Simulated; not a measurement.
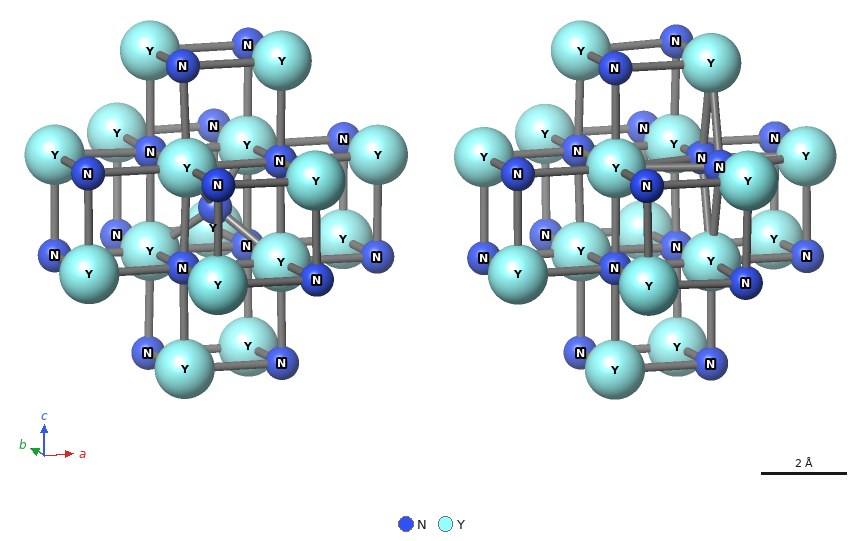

Two geometries of a defect cell of composition N33Y32 (cell charge −2), drawn at one scale. One is the start of a relaxation, the other its converged end. Style: ball-and-stick. Shown: the atoms within 4.2 Å of the atom that moves most (axes of the cell of the calculation (origin shifted)), slightly off an axis.

The calculation used DFT, PBEsol, PAW, plane waves. (plane-wave cutoff 420 eV; k-point mesh 1 × 1 × 1; mesh shifted by (0.25, 0.25, 0.25); collinear spin; atoms relaxed in a fixed cell; force threshold 0.03 eV/Å; at most 80 steps)

> Which of the two is the end point?

The right one is the relaxed one. The atoms of the start lie slightly off their symmetric places, so part of the fall in energy undoes that. The energy falls by 5.351 eV per cell of the calculation in 17 geometry steps. Largest force component: 2.1 eV/Å at the start, 0.0061 eV/Å at the end. An N atom moves most: 1.81 Å along [2 −1 2]. Largest moves by element: N 1.81 Å, Y 0.24 Å. The cell stays as it was. Near-neighbour distances that change, for instance: N–Y 2.083 → 3.869 Å, N–Y 4.059 → 2.475 Å, N–Y 2.407 → 3.298 Å, N–N 2.096 → 1.280 Å. New bonds form, among them: N–N (2.10 → 1.28 Å), N–Y (4.05 → 2.48 Å), N–Y (4.06 → 2.48 Å). Bonds break, among them: N–Y (2.08 → 3.87 Å), N–Y (2.41 → 3.30 Å). Bond angles that change, for instance: N–Y–N 126.8° → 179.6°, N–Y–N 125.5° → 86.1°, N–Y–N 55.4° → 86.3°. The program noted that the starting moments weren't kept.

Limits of the set-up: the cell is charged, on a uniform background, and energies carry no finite-size correction.

Timing: the PBEsol relaxation behind this (65 atoms in its input) took 21 s of wall time on one NVIDIA GB200 GPU, with 8 threads of Arm Neoverse V2. Command: `dft run in.yaml --threads 8 --pin off --max-ram 118750MiB --runs-dir r --events-out ev --progress --plain --backend cuda --devices 0, --max-vram 170GiB`. The host was shared, so the time is rough. The program was a development build.
